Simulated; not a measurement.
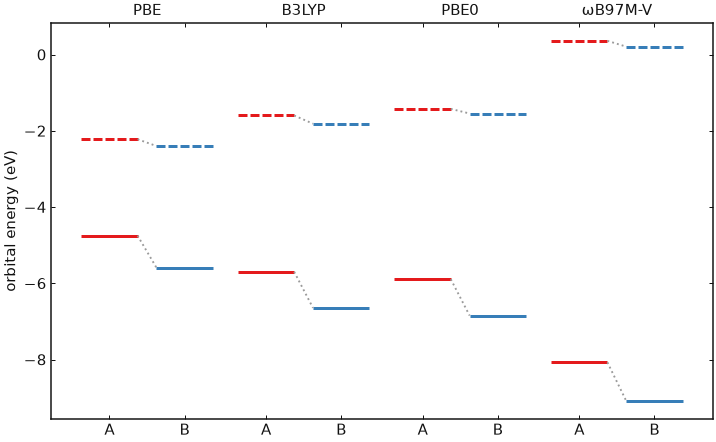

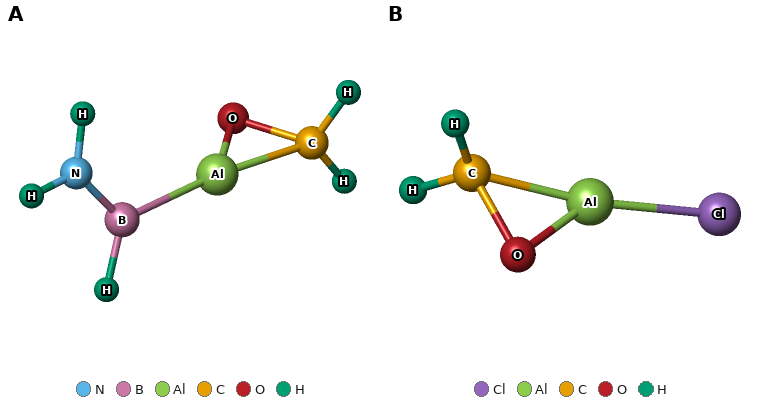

One change: A, CH₅AlBNO (SMILES N[BH][Al]1[CH2][O]1), becomes B, CH₂AlClO (SMILES [Cl][Al]1[CH2][O]1). BNH₃ (bound through B) on Al is replaced by Cl. HOMO (solid) and LUMO (dashed) computed in def2-TZVPP at PBE0-D4/def2-TZVP geometries, both minima by their frequencies, gas phase. Empty levels above zero depend strongly on the basis.

> What does the change do to HOMO and LUMO?

PBE: the HOMO falls by 0.84 eV, the LUMO falls by 0.18 eV, and the separation goes from 2.53 to 3.19 eV. B3LYP: the HOMO falls by 0.95 eV, the LUMO falls by 0.22 eV, and the separation goes from 4.10 to 4.83 eV. PBE0: the HOMO falls by 0.95 eV, the LUMO falls by 0.12 eV, and the separation goes from 4.47 to 5.30 eV. ωB97M-V: the HOMO falls by 1.01 eV, the LUMO falls by 0.15 eV, and the separation goes from 8.44 to 9.29 eV.

> Do the functionals agree on the effect?

They agree on the direction for both levels; the HOMO shift lies between −1.01 and −0.84 eV and the LUMO shift between −0.22 and −0.12 eV, while the separations themselves differ by up to 6.1 eV between functionals.

Caveats: one conformer of each flexible molecule.
